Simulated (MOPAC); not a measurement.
# C5H11Cl (2-chloro-3-methylbutane): PM6-D3H4

Aim: the vertical ionisation energy of C5H11Cl (2-chloro-3-methylbutane) at PM6-D3H4, from 2 runs. 

Program for the calculation: MOPAC 23.2.5.

4 further runs of the same task are left out: 4 set aside as unsound or not needed.

### Step 1. The system as given

C5H11Cl: 17 atoms, total charge 0, spin state singlet. As SMILES, `CC(C)C(C)Cl`. Geometry: optimised at PM6-D3H4. This is one conformer, not always the lowest.

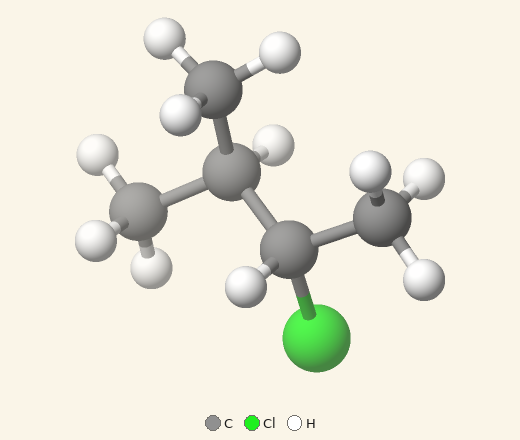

The structure, seen from a chosen angle (carbon grey, chlorine green, hydrogen white).

### Step 2. Vibrational wavenumbers at PM6-D3H4

Input file calc.mop:

```
PM6-D3H4 CHARGE=0 THERMO FORCE SINGLET AUX(PRECISION=6) THREADS=1
C5H11Cl frequencies
CC(C)C(C)Cl
C 0.476805 1 1.744516 1 -0.699661 1
C -0.112347 1 0.339511 1 -0.502928 1
C 0.784384 1 -0.713000 1 -1.175235 1
C -0.280491 1 0.028678 1 0.999207 1
C -0.836141 1 -1.349170 1 1.313350 1
Cl -1.479336 1 1.232278 1 1.669362 1
H -0.202608 1 2.517443 1 -0.272228 1
H 1.468623 1 1.826998 1 -0.204814 1
H 0.600120 1 1.952569 1 -1.785534 1
H -1.123427 1 0.308161 1 -0.986032 1
H 0.276155 1 -1.701205 1 -1.198323 1
H 0.996835 1 -0.405556 1 -2.224240 1
H 1.750146 1 -0.807863 1 -0.633003 1
H 0.663121 1 0.222098 1 1.559150 1
H -0.082662 1 -2.132946 1 1.072107 1
H -1.765524 1 -1.541188 1 0.728775 1
H -1.086419 1 -1.423245 1 2.399047 1
```

The run is started by

```
$ mopac calc.mop
```

calc.out:

```text
MOPAC v23.2.5
PM6-D3H4 CALCULATION RESULTS
[...]
           Empirical Formula: C5 H11 Cl  =    17 atoms
      MOLECULAR POINT GROUP   :   C1
[...]
 DIPOLE           X         Y         Z       TOTAL
 POINT-CHG.     0.828     2.618    -0.057     2.746
 HYBRID        -0.018    -0.143     0.044     0.151
 SUM            0.810     2.475    -0.014     2.604
          GRADIENT NORM =   0.07068
[...]
          ZERO POINT ENERGY      87.794 KCAL/MOL
[...]
 FREQUENCY            57.66         C  1 -- H  7         +10.2% (729.3%)     80.9%
[...]
 FREQUENCY           153.23         C  1 -- H  8         +17.8% (307.8%)     13.1%
[...]
 FREQUENCY          2697.93         C  2 -- H 10         +59.1% ( 77.7%)    100.0%
[...]
 FREQUENCY          2850.95         C  5 -- H 16         +33.8% ( 54.7%)     97.7%
[...]
 FREQUENCY          2854.62         C  1 -- H  8         +16.8% ( 38.5%)     97.9%
[...]
 FREQUENCY          2857.09         C  1 -- H  9         +16.9% ( 38.6%)     97.8%
[...]
   TEMP. (K)   PARTITION FUNCTION   H.O.F.    ENTHALPY  HEAT CAPACITY ENTROPY
                                   KCAL/MOL   CAL/MOLE    CAL/K/MOL  CAL/K/MOL
 298.00  VIB.     0.7985D+02                  3272.4715    22.5562    19.6857
         ROT.     0.2577D+06                   888.2803     2.9808    27.7408
         INT.     0.2058D+08                  4160.7518    25.5370    47.4264
         TRA.     0.1064D+28                  1480.4672     4.9680    39.9061
         TOT.                      -29.064    5641.2190    30.5050    87.3326
 200.00  VIB.     0.1321D+02                  1439.3728    15.0607    12.3254
         ROT.     0.1417D+06                   596.1613     2.9808    26.5521
[...]
           FORCE CONSTANT IN CARTESIAN COORDINATES (Millidynes/A)
    ATOM   CHEMICAL       X               Y               Z
   NUMBER   SYMBOL  FORCE CONSTANT  FORCE CONSTANT  FORCE CONSTANT
      1       C        6.880943        6.375631        6.321656
      2       C        7.470786        7.438243        6.979723
      3       C        6.487680        6.768830        6.287896
      4       C        7.206708        4.769613        6.709526
      5       C        7.147774        6.459705        6.284893
      6      Cl        0.877789        3.206645        0.444672
      7       H        1.217203        3.725623        0.656642
      8       H        1.186907        1.265309        3.111406
      9       H        1.157751        1.565096        2.836137
     10       H        1.139575        1.492436        3.069602
[...]
 * JOB ENDED NORMALLY *
[...]
```

Run time: 0.77 s. Hardware: 1 thread of Arm Neoverse N1, shared host.

### Step 3. The doublet cation: the energy at PM6-D3H4

Input file c5h11cl.mop:

```
PM6-D3H4 1SCF CHARGE=1 DISP AUX(PRECISION=9) THREADS=1
C5H11Cl energy

C      0.476805 1     1.744516 1    -0.699661 1
C     -0.112347 1     0.339511 1    -0.502928 1
C      0.784384 1    -0.713000 1    -1.175235 1
C     -0.280491 1     0.028678 1     0.999207 1
C     -0.836141 1    -1.349170 1     1.313350 1
Cl    -1.479336 1     1.232278 1     1.669362 1
H     -0.202608 1     2.517443 1    -0.272228 1
H      1.468623 1     1.826998 1    -0.204814 1
H      0.600120 1     1.952569 1    -1.785534 1
H     -1.123427 1     0.308161 1    -0.986032 1
H      0.276155 1    -1.701205 1    -1.198323 1
H      0.996835 1    -0.405556 1    -2.224240 1
H      1.750146 1    -0.807863 1    -0.633003 1
H      0.663121 1     0.222098 1     1.559150 1
H     -0.082662 1    -2.132946 1     1.072107 1
H     -1.765524 1    -1.541188 1     0.728775 1
H     -1.086419 1    -1.423245 1     2.399047 1
```

The run is started by

```
$ mopac c5h11cl.mop
```

c5h11cl.out, shortened:

```text
MOPAC v23.2.5
PM6-D3H4 CALCULATION RESULTS
[...]
           Empirical Formula: C5 H11 Cl  =    17 atoms
      MOLECULAR POINT GROUP   :   C1
[...]
     SCF FIELD WAS ACHIEVED
[...]
                              SUM =        205.52008 KCAL/MOL = FINAL HEAT OF FORMATION
          TOTAL ENERGY            =      -1007.46850 EV
          ELECTRONIC ENERGY       =      -4530.66957 EV
          CORE-CORE REPULSION     =       3523.20107 EV
          COSMO AREA              =        147.10 SQUARE ANGSTROMS
          COSMO VOLUME            =        146.12 CUBIC ANGSTROMS
          IONIZATION POTENTIAL    =         16.217858 EV
          ALPHA SOMO LUMO (EV)    =        -16.246 -5.634
          BETA  SOMO LUMO (EV)    =        -16.218 -9.839
          NO. OF ALPHA ELECTRONS  =         19
          NO. OF BETA  ELECTRONS  =         18
          MOLECULAR WEIGHT        =        106.5949         POINT GROUP:  C1
[...]
                             CARTESIAN COORDINATES
   1    C        0.476805000     1.744516000    -0.699661000
[...]
              NET ATOMIC CHARGES AND DIPOLE CONTRIBUTIONS
  ATOM NO.   TYPE          CHARGE      No. of ELECS.   s-Pop       p-Pop       d-Pop
    1          C          -0.511560        4.5116     1.10043     3.41113
    2          C          -0.022333        4.0223     1.09822     2.92412
    3          C          -0.472853        4.4729     1.09830     3.37455
    4          C          -0.062631        4.0626     1.17384     2.88879
    5          C          -0.515541        4.5155     1.10122     3.41432
    6         Cl           0.538180        6.4618     1.98988     4.46276     0.00917
    7          H           0.154200        0.8458     0.84580
    8          H           0.180537        0.8195     0.81946
    9          H           0.201101        0.7989     0.79890
   10          H           0.149080        0.8509     0.85092
   11          H           0.173269        0.8267     0.82673
   12          H           0.195783        0.8042     0.80422
[...]
 DIPOLE           X         Y         Z       TOTAL
 POINT-CHG.    -0.891     0.165     1.820     2.033
 HYBRID        -0.214     0.230     0.405     0.512
 SUM           -1.105     0.395     2.225     2.516
[...]
                    (S**2)  =    0.754520
[...]
 * JOB ENDED NORMALLY *
[...]
```

It took 0.3 s on 1 thread of Arm Neoverse N1, shared host.

### Step 4. Summary of results

Level: PM6-D3H4.

| quantity | value |
| --- | --- |
| run 2, PM6-D3H4: heat of formation | -29.1 kcal/mol |
| run 2, PM6-D3H4: lowest harmonic wavenumber | 58 cm⁻¹ |
| run 2, PM6-D3H4: highest harmonic wavenumber | 2857 cm⁻¹ |
| run 2, PM6-D3H4: zero-point energy | 367.3 kJ/mol |
| doublet cation: total energy | -37.02378 Eh |
| doublet cation: HOMO energy (over α and β) | -16.22 eV |
| doublet cation: LUMO energy (over α and β) | -9.84 eV |
| doublet cation: dispersion energy | -8.31 kJ/mol |
| doublet cation: heat of formation | 205.5 kcal/mol |
| doublet cation: ⟨S²⟩ | 0.755 |
| vertical ionisation energy (to the doublet cation) | 10.173 eV |

What this shows: Removing an electron at fixed nuclei costs 10.17 eV (235 kcal/mol). All 45 modes (run 2, PM6-D3H4) are real, so the shape is a minimum at this level.
